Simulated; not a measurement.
**H8Si3: relaxing the atoms and harmonic vibrations**

Aim: for H8Si3, 2 runs in a chain (relaxing the atoms and harmonic vibrations).

Computed with an electronic-structure code (DFT r2SCAN, Gaussian basis def2-TZVPP, unless a step's input says otherwise).

**1. The structure to begin with**

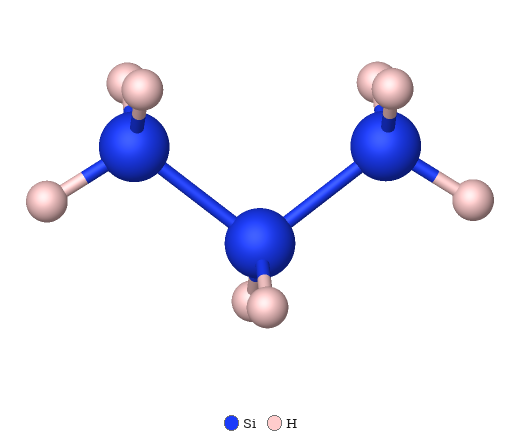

Start, viewed face on; silicon blue, hydrogen pink.

As a file:

```xyz
11

Si   -1.8071    0.3557    0.2284
Si   -0.0297   -0.8018   -0.6478
Si    1.8284    0.2165    0.2339
H    -1.8026    0.2735    1.7130
H    -1.7418    1.7882   -0.1647
H    -3.0921   -0.2065   -0.2667
H    -0.0246   -0.7261   -2.1383
H    -0.0855   -2.2417   -0.2594
H     3.0680   -0.4425   -0.2576
H     1.8739    1.6497   -0.1594
H     1.8131    0.1350    1.7184
```

**2. Relaxing the atoms: H8Si3**

Contents of input.yaml:

```yaml
relax:
  f_tol: 0.001
  max_steps: 200
crystal:
  periodic: [false, false, false]
  atoms:
    - { symbol: Si, position_ang: [-1.80714, 0.35574, 0.22845] }
    - { symbol: Si, position_ang: [-0.02975, -0.80182, -0.64776] }
    - { symbol: Si, position_ang: [1.82837, 0.2165, 0.23385] }
    - { symbol: H, position_ang: [-1.80258, 0.27348, 1.71304] }
    - { symbol: H, position_ang: [-1.74178, 1.7882, -0.16473] }
    - { symbol: H, position_ang: [-3.09209, -0.20651, -0.2667] }
    - { symbol: H, position_ang: [-0.02464, -0.72611, -2.13826] }
    - { symbol: H, position_ang: [-0.08547, -2.24174, -0.25937] }
    - { symbol: H, position_ang: [3.06802, -0.44245, -0.25756] }
    - { symbol: H, position_ang: [1.87393, 1.64972, -0.15936] }
    - { symbol: H, position_ang: [1.81313, 0.13499, 1.71841] }
basis:
  gaussian: { orbitals: def2-TZVPP }
hamiltonian:
  xc: r2scan
```

The run is started by

```
$ dft run input.yaml --threads 8 --pin off --max-ram 16384MiB --backend cpu --events-out ev --progress --plain --runs-dir out
```

What it wrote:

```text
Warning: RAYON_NUM_THREADS=8 ignored (pool sized by the plan → 8); use --threads N
The last accepted step is kept in <dir> (removed where the run ends without a failure and the disk answers)
Engine: dft, aarch64-unknown-linux-gnu
Functional definition: r2SCAN
  parameter k0 = 0.174
  parameter k1 = 0.065
  parameter a1 = 4.9479
  exchange = r2scan_x(k0 = k0, k1 = k1, a1 = a1)
  correlation = r2scan_c
1336 factors; their error is unknown
mean field evaluation 1: about -23760.1843 eV, gradient 1.7e1 eV
mean field evaluation 2: about -23761.0470 eV, gradient 9.5e0 eV
mean field evaluation 4: about -23761.3169 eV, gradient 8.2e-1 eV
mean field evaluation 8: about -23761.2645 eV, gradient 2.0e-1 eV
mean field evaluation 16: about -23761.2646 eV, gradient 2.5e-5 eV
mean field -23761.26457047 eV, -873.2103670012 hartree, gradient 2.5e-5 eV, S^2 0.000000; 0 other end points of the search recorded, 0 dependent functions left out
the calculation of the forces begins
reference -23761.26458652 eV, -873.2103675912 hartree; 25, 25 occupied and 213, 213 virtual orbitals, 1336 factors
relax step   1: F+E_penalty+E_count = -23761.26457047 eV  Δ(F+E_penalty+E_count) = +0.000e0 eV  max|allowed force component| = 5.811e-1 eV/Å  Δτ_max = 0.0000 Å  (25 SCF iters, accepted)
these checks for a lower state are left out or cut short: starts, cluster_reference, orbital_swaps, neighbouring_geometries, increment
1336 factors; their error is unknown
mean field -23761.28360395 eV, -873.2110664686 hartree, gradient 7.4e-6 eV, S^2 0.000000; 0 other end points of the search recorded, 0 dependent functions left out
the calculation of the forces begins
reference -23761.28362020 eV, -873.2110670657 hartree; 25, 25 occupied and 213, 213 virtual orbitals, 1336 factors
relax step   2: F+E_penalty+E_count = -23761.28360395 eV  Δ(F+E_penalty+E_count) = -1.903e-2 eV  max|allowed force component| = 1.951e-1 eV/Å  Δτ_max = 0.1360 Å  (28 SCF iters, accepted)
these checks for a lower state are left out or cut short: starts, cluster_reference, orbital_swaps, neighbouring_geometries, increment
1336 factors; their error is unknown
mean field -23761.30358191 eV, -873.2118006452 hartree, gradient 8.2e-6 eV, S^2 0.000000; 0 other end points of the search recorded, 0 dependent functions left out
the calculation of the forces begins
reference -23761.30359812 eV, -873.2118012408 hartree; 25, 25 occupied and 213, 213 virtual orbitals, 1336 factors
relax step   3: F+E_penalty+E_count = -23761.30358191 eV  Δ(F+E_penalty+E_count) = -1.998e-2 eV  max|allowed force component| = 2.824e-2 eV/Å  Δτ_max = 0.0544 Å  (28 SCF iters, accepted)
these checks for a lower state are left out or cut short: starts, cluster_reference, orbital_swaps, neighbouring_geometries, increment
1336 factors; their error is unknown
mean field evaluation 32: about -23761.3585 eV, gradient 2.9e-4 eV
mean field -23761.30398218 eV, -873.2118153550 hartree, gradient 8.1e-6 eV, S^2 0.000000; 0 other end points of the search recorded, 0 dependent functions left out
the calculation of the forces begins
reference -23761.30399839 eV, -873.2118159506 hartree; 25, 25 occupied and 213, 213 virtual orbitals, 1336 factors
relax step   4: F+E_penalty+E_count = -23761.30398218 eV  Δ(F+E_penalty+E_count) = -4.003e-4 eV  max|allowed force component| = 1.308e-2 eV/Å  Δτ_max = 0.0053 Å  (29 SCF iters, accepted)
these checks for a lower state are left out or cut short: starts, cluster_reference, orbital_swaps, neighbouring_geometries, increment
1336 factors; their error is unknown
mean field -23761.30516213 eV, -873.2118587170 hartree, gradient 2.7e-5 eV, S^2 0.000000; 0 other end points of the search recorded, 0 dependent functions left out
the calculation of the forces begins
reference -23761.30517835 eV, -873.2118593134 hartree; 25, 25 occupied and 213, 213 virtual orbitals, 1336 factors
relax step   5: F+E_penalty+E_count = -23761.30516213 eV  Δ(F+E_penalty+E_count) = -1.180e-3 eV  max|allowed force component| = 5.713e-2 eV/Å  Δτ_max = 0.0278 Å  (27 SCF iters, accepted)
these checks for a lower state are left out or cut short: starts, cluster_reference, orbital_swaps, neighbouring_geometries, increment
1336 factors; their error is unknown
mean field -23761.30562567 eV, -873.2118757519 hartree, gradient 2.7e-5 eV, S^2 0.000000; 0 other end points of the search recorded, 0 dependent functions left out
the calculation of the forces begins
reference -23761.30564191 eV, -873.2118763489 hartree; 25, 25 occupied and 213, 213 virtual orbitals, 1336 factors
relax step   6: F+E_penalty+E_count = -23761.30562567 eV  Δ(F+E_penalty+E_count) = -4.635e-4 eV  max|allowed force component| = 3.253e-2 eV/Å  Δτ_max = 0.0153 Å  (28 SCF iters, accepted)
these checks for a lower state are left out or cut short: starts, cluster_reference, orbital_swaps, neighbouring_geometries, increment
1336 factors; their error is unknown
mean field -23761.30594702 eV, -873.2118875615 hartree, gradient 2.6e-5 eV, S^2 0.000000; 0 other end points of the search recorded, 0 dependent functions left out
the calculation of the forces begins
reference -23761.30596328 eV, -873.2118881587 hartree; 25, 25 occupied and 213, 213 virtual orbitals, 1336 factors
relax step   7: F+E_penalty+E_count = -23761.30594702 eV  Δ(F+E_penalty+E_count) = -3.214e-4 eV  max|allowed force component| = 1.489e-3 eV/Å  Δτ_max = 0.0136 Å  (28 SCF iters, accepted)
these checks for a lower state are left out or cut short: starts, cluster_reference, orbital_swaps, neighbouring_geometries, increment
1336 factors; their error is unknown
mean field evaluation 64: about -23761.3060 eV, gradient 2.6e-5 eV
mean field -23761.30599934 eV, -873.2118894842 hartree, gradient 2.6e-5 eV, S^2 0.000000; 0 other end points of the search recorded, 0 dependent functions left out
the calculation of the forces begins
reference -23761.30601560 eV, -873.2118900817 hartree; 25, 25 occupied and 213, 213 virtual orbitals, 1336 factors
relax step   8: F+E_penalty+E_count = -23761.30599934 eV  Δ(F+E_penalty+E_count) = -5.232e-5 eV  max|allowed force component| = 5.125e-4 eV/Å  Δτ_max = 0.0112 Å  (28 SCF iters, accepted)
1336 factors; their error is unknown
mean field -23761.30599934 eV, -873.2118894842 hartree, gradient 4.9e-5 eV, S^2 0.000000; 1 other end points of the search recorded, 0 dependent functions left out
the calculation of the forces begins
reference -23761.30601560 eV, -873.2118900816 hartree; 25, 25 occupied and 213, 213 virtual orbitals, 1336 factors
Total energy: -23761.30601560 eV, -873.2118900816 hartree
Atom 0 at    -1.913909     0.351554     0.221614 Å, force    -0.000363     0.000014    -0.000000 eV/Å
Atom 1 at    -0.028025    -0.755363    -0.610231 Å, force     0.000017     0.000419     0.000340 eV/Å
Atom 2 at     1.934527     0.204157     0.227327 Å, force     0.000361    -0.000013     0.000002 eV/Å
Atom 3 at    -1.935006     0.270944     1.705529 Å, force     0.000115    -0.000183    -0.000290 eV/Å
Atom 4 at    -1.874252     1.784515    -0.170811 Å, force     0.000109    -0.000325    -0.000113 eV/Å
Atom 5 at    -3.167554    -0.249506    -0.303829 Å, force     0.000513     0.000165     0.000149 eV/Å
Atom 6 at    -0.022963    -0.680854    -2.097718 Å, force     0.000005     0.000158     0.000017 eV/Å
Atom 7 at    -0.083646    -2.192601    -0.223644 Å, force     0.000001     0.000050     0.000151 eV/Å
Atom 8 at     3.140077    -0.491090    -0.294468 Å, force    -0.000498     0.000203     0.000147 eV/Å
Atom 9 at     2.005753     1.635909    -0.165049 Å, force    -0.000132    -0.000315    -0.000113 eV/Å
Atom 10 at     1.944997     0.122335     1.711288 Å, force    -0.000127    -0.000173    -0.000290 eV/Å
Dipole moment:    -0.000474    -0.012763    -0.010311 e Å
```

It took 19 s on 8 threads of Arm Neoverse V1, shared host; peak memory 0.36 GiB.

Relaxation path:

| step | energy from step 1 (eV) | largest force component (eV/Å) |
| --- | --- | --- |
| 1 | 0.0000 | 0.5811 |
| 2 | -0.0190 | 0.1951 |
| 3 | -0.0390 | 0.0282 |
| 4 | -0.0394 | 0.0131 |
| 5 | -0.0406 | 0.0571 |
| 6 | -0.0411 | 0.0325 |
| 7 | -0.0414 | 0.0015 |
| 8 | -0.0414 | 0.0005 |

Step 1 is the start.

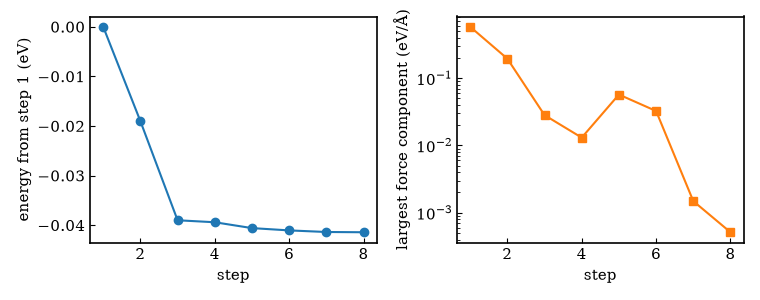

Energy and largest force along the relaxation.

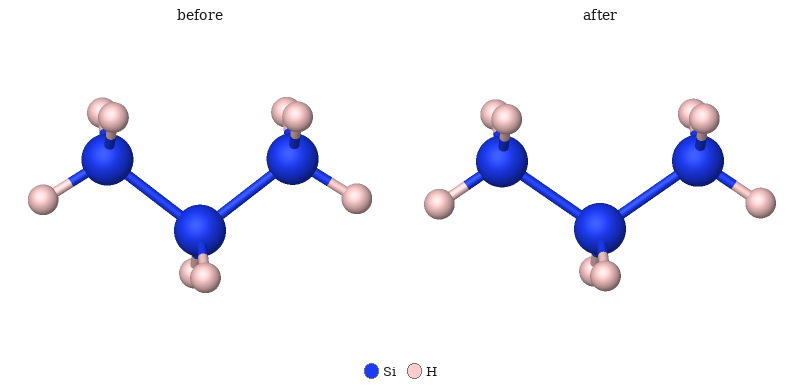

Before and after, at one scale.

Before: Bond lengths: Si1–Si2 2.295 Å, Si2–Si3 2.295 Å, Si1–H4 1.487 Å, Si1–H5 1.487 Å, Si1–H6 1.487 Å, Si2–H7 1.492 Å, Si2–H8 1.492 Å, Si3–H9 1.487 Å, Si3–H10 1.487 Å, Si3–H11 1.487 Å. Angles (14 of 18 angles, heavy atoms first): Si1–Si2–Si3 104.9°, Si1–Si2–H7 111.0°, Si1–Si2–H8 111.0°, Si3–Si2–H7 111.0°, Si3–Si2–H8 111.0°, Si2–Si1–H4 110.5°, Si2–Si1–H5 110.5°, Si2–Si1–H6 110.6°, Si2–Si3–H9 110.6°, Si2–Si3–H10 110.5°, Si2–Si3–H11 110.5°, H7–Si2–H8 108.0°, H4–Si1–H5 108.5°, H4–Si1–H6 108.3°.

After: Bond lengths: Si1–Si2 2.340 Å, Si2–Si3 2.340 Å, Si1–H4 1.486 Å, Si1–H5 1.486 Å, Si1–H6 1.486 Å, Si2–H7 1.489 Å, Si2–H8 1.489 Å, Si3–H9 1.486 Å, Si3–H10 1.486 Å, Si3–H11 1.486 Å. Angles (14 of 18 angles, heavy atoms first): Si1–Si2–Si3 110.8°, Si1–Si2–H7 109.5°, Si1–Si2–H8 109.5°, Si3–Si2–H7 109.5°, Si3–Si2–H8 109.5°, Si2–Si1–H4 109.9°, Si2–Si1–H5 109.9°, Si2–Si1–H6 111.3°, Si2–Si3–H9 111.3°, Si2–Si3–H10 109.9°, Si2–Si3–H11 109.9°, H7–Si2–H8 107.9°, H4–Si1–H5 108.4°, H4–Si1–H6 108.6°.

[end of part 1 of 2]
